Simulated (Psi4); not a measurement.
# C3H5NO (methoxyacetonitrile): TPSSh/def2-SVP

Aim: the energy change on altering one bond length of C3H5NO (methoxyacetonitrile) at TPSSh/def2-SVP, from 2 runs. 

The calculation is run with Psi4 1.11.

## Step 1: Starting point

C3H5NO has 10 atoms, charge 0, and is taken as a singlet. As SMILES, `COCC#N`. The coordinates come from a PBE0-D4/def2-TZVP relaxation. This is one conformer, not always the lowest.

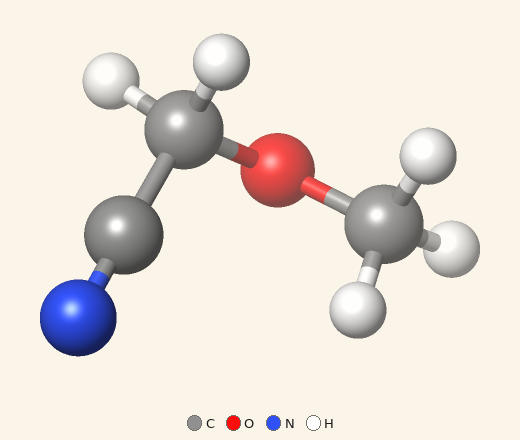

The structure, seen from a chosen angle (carbon grey, oxygen red, nitrogen blue, hydrogen white).

## Step 2: A single-point energy at TPSSh/def2-SVP

calc.py

```python
import psi4

psi4.set_memory(2200000000)
psi4.set_num_threads(1)
psi4.core.set_output_file('run.log', False)

mol = psi4.geometry("""
0 1
C     -1.341100     0.199110     0.152100
O     -0.473260    -0.302690    -0.840000
C      0.797320    -0.604320    -0.357810
C      1.540660     0.584770     0.085690
N      2.106760     1.520210     0.439110
H     -2.304540     0.364860    -0.326950
H     -0.975200     1.147050     0.563190
H     -1.463610    -0.521860     0.970710
H      1.353170    -1.076370    -1.170700
H      0.759830    -1.310760     0.484670
symmetry c1
""")

psi4.set_options({
    'basis': 'def2-SVP',
    'puream': True,
    'e_convergence': 1e-09,
    'd_convergence': 1e-08,
    'scf_type': 'pk',
    'dft_radial_points': 99,
    'dft_spherical_points': 590,
})

E, wfn = psi4.energy('tpssh', molecule=mol, return_wfn=True)
psi4.oeprop(wfn, 'LOWDIN_CHARGES', 'MAYER_INDICES', 'MULLIKEN_CHARGES', title='TPSSH')
print('E =', round(E, 9))
```

Started as:

```sh
python calc.py
```

run.log:

```text
[...]
  Running in c1 symmetry.
[...]
  Nuclear repulsion =  160.882146467237931
[...]
  Multiplicity = 1
[...]
  Nalpha       = 19
  Nbeta        = 19
[...]
    Number of basis functions: 95
[...]
   @RKS iter   1:  -246.83600758341109   -3.96840e-01   7.34432e-03 ADIIS/DIIS
[...]
   @RKS iter  12:  -247.08640766996771   -1.87583e-12   4.82130e-09 DIIS
[...]
    Orbital Energies [Eh]
    ---------------------
    Doubly Occupied:
       1A    -19.088124     2A    -14.263915     3A    -10.227721
       4A    -10.185991     5A    -10.162692     6A     -1.036035
       7A     -0.880159     8A     -0.748289     9A     -0.660544
      10A     -0.527244    11A     -0.499907    12A     -0.495884
      13A     -0.426794    14A     -0.402200    15A     -0.351692
      16A     -0.341349    17A     -0.330762    18A     -0.313693
      19A     -0.271875
[...]
  @RKS Final Energy:  -247.08640766996771
   => Energetics <=
    Nuclear Repulsion Energy =            160.8821464672379307
    One-Electron Energy =                -652.6687248428072508
    Two-Electron Energy =                 275.0879993273056812
    DFT Exchange-Correlation Energy =     -30.3878286217041129
    Empirical Dispersion Energy =           0.0000000000000000
    VV10 Nonlocal Energy =                  0.0000000000000000
    Total Energy =                       -247.0864076699677412
[...]
 Multipole Moments:
 ------------------------------------------------------------------------------------
     Multipole            Electronic (a.u.)      Nuclear  (a.u.)        Total (a.u.)
 ------------------------------------------------------------------------------------
 L = 1.  Multiply by 2.5417464519 to convert [e a0] to [Debye]
 Dipole X            :          3.8591249           -4.5366545           -0.6775295
 Dipole Y            :          1.4812581           -2.4505091           -0.9692510
 Dipole Z            :         -0.9254989            1.0244646            0.0989657
 Magnitude           :                                                    1.1867131
[...]
  Mulliken Charges: (a.u.)
   Center  Symbol    Alpha    Beta     Spin     Total
       1     C     2.92333  2.92333  0.00000  0.15334
       2     O     4.19844  4.19844  0.00000 -0.39688
       3     C     2.83665  2.83665  0.00000  0.32670
       4     C     3.12917  3.12917  0.00000 -0.25835
       5     N     3.52051  3.52051  0.00000 -0.04102
       6     H     0.47583  0.47583  0.00000  0.04833
       7     H     0.47978  0.47978  0.00000  0.04044
       8     H     0.49291  0.49291  0.00000  0.01418
       9     H     0.46823  0.46823  0.00000  0.06354
      10     H     0.47514  0.47514  0.00000  0.04971
[...]
```

On the terminal:

```text
E = -247.08640767
```

Wall time 84 s (1 thread of AMD EPYC 7R43 (Zen 3), shared host); peak memory 1.2 GiB.

## Step 3: The distorted shape at the same level

job.inp

```
memory 2200 MB

molecule {
  0 1
  C     -1.424494     0.269932     0.274058
  O     -0.556654    -0.231868    -0.718042
  C      0.713926    -0.533498    -0.235852
  C      1.457266     0.655592     0.207648
  N      2.023366     1.591032     0.561068
  H     -2.387934     0.435682    -0.204992
  H     -1.058594     1.217872     0.685148
  H     -1.547004    -0.451038     1.092668
  H      1.353170    -1.076370    -1.170700
  H      0.676436    -1.239938     0.606628
  symmetry c1
}

set reference rks
set puream true
set e_convergence 1e-09
set d_convergence 1e-08
set scf_type pk
set dft_radial_points 99
set dft_spherical_points 590

energy_value, wavefunction = energy('tpssh/def2-SVP', return_wfn=True)
oeprop(wavefunction, 'WIBERG_LOWDIN_INDICES', 'DIPOLE', 'MULLIKEN_CHARGES')
```

Started as:

```sh
psi4 -i job.inp -o job.out -n 1
```

job.out:

```text
[...]
  Running in c1 symmetry.
[...]
  Nuclear repulsion =  160.177093871914536
[...]
  Multiplicity = 1
[...]
  Nalpha       = 19
  Nbeta        = 19
[...]
    Number of basis functions: 95
[...]
   @RKS iter   1:  -246.81824322831909   -4.27651e-01   7.40159e-03 DIIS/ADIIS
[...]
   @RKS iter  12:  -247.07548761149445   -1.84741e-12   5.88442e-09 DIIS
[...]
    Orbital Energies [Eh]
    ---------------------
    Doubly Occupied:
       1A    -19.089731     2A    -14.264385     3A    -10.240787
       4A    -10.187329     5A    -10.163653     6A     -1.037020
       7A     -0.880584     8A     -0.741515     9A     -0.660402
      10A     -0.524521    11A     -0.500629    12A     -0.483228
      13A     -0.427134    14A     -0.395272    15A     -0.352149
      16A     -0.341656    17A     -0.330392    18A     -0.311283
      19A     -0.272866
[...]
  @RKS Final Energy:  -247.07548761149445
   => Energetics <=
    Nuclear Repulsion Energy =            160.1770938719145363
    One-Electron Energy =                -651.2900495026921135
    Two-Electron Energy =                 274.3771850803120742
    DFT Exchange-Correlation Energy =     -30.3397170610289209
    Empirical Dispersion Energy =           0.0000000000000000
    VV10 Nonlocal Energy =                  0.0000000000000000
    Total Energy =                       -247.0754876114944523
[...]
 Multipole Moments:
 ------------------------------------------------------------------------------------
     Multipole            Electronic (a.u.)      Nuclear  (a.u.)        Total (a.u.)
 ------------------------------------------------------------------------------------
 L = 1.  Multiply by 2.5417464519 to convert [e a0] to [Debye]
 Dipole X            :          3.7673420           -4.4640231           -0.6966811
 Dipole Y            :          1.5597629           -2.5121909           -0.9524280
 Dipole Z            :         -0.8083975            0.9182463            0.1098488
 Magnitude           :                                                    1.1851373
[...]
  Mulliken Charges: (a.u.)
   Center  Symbol    Alpha    Beta     Spin     Total
       1     C     2.92390  2.92390  0.00000  0.15220
       2     O     4.19400  4.19400  0.00000 -0.38800
       3     C     2.88447  2.88447  0.00000  0.23106
       4     C     3.11132  3.11132  0.00000 -0.22263
       5     N     3.52039  3.52039  0.00000 -0.04079
       6     H     0.47529  0.47529  0.00000  0.04943
       7     H     0.47929  0.47929  0.00000  0.04142
       8     H     0.49256  0.49256  0.00000  0.01488
       9     H     0.44738  0.44738  0.00000  0.10523
      10     H     0.47140  0.47140  0.00000  0.05720
[...]
```

It took 2.1 min on 1 thread of AMD EPYC 7R43 (Zen 3), shared host; peak memory 1.2 GiB.

## Step 4: What came out

At TPSSh/def2-SVP:

```
                                                         quantity          value
                                        first shape: total energy  -247.08641 Eh
                                       first shape: dipole moment         3.02 D
                                         first shape: HOMO energy       -7.40 eV
                                         first shape: LUMO energy       -0.13 eV
                                       first shape: HOMO–LUMO gap        7.27 eV
                                    distorted shape: total energy  -247.07549 Eh
                                   distorted shape: dipole moment         3.01 D
                                     distorted shape: HOMO energy       -7.43 eV
                                     distorted shape: LUMO energy       -0.23 eV
                                   distorted shape: HOMO–LUMO gap        7.19 eV
energy change with the C3–H9 bond stretched from 1.092 to 1.256 Å       0.297 eV
```

**Reading.** With the C3–H9 bond stretched from 1.092 to 1.256 Å the energy rises by 0.30 eV (6.9 kcal/mol). The first shape isn't relaxed at this level, so the change isn't measured from a minimum. Mulliken charges (distorted shape) run from -0.39 on O2 to +0.23 on C3.
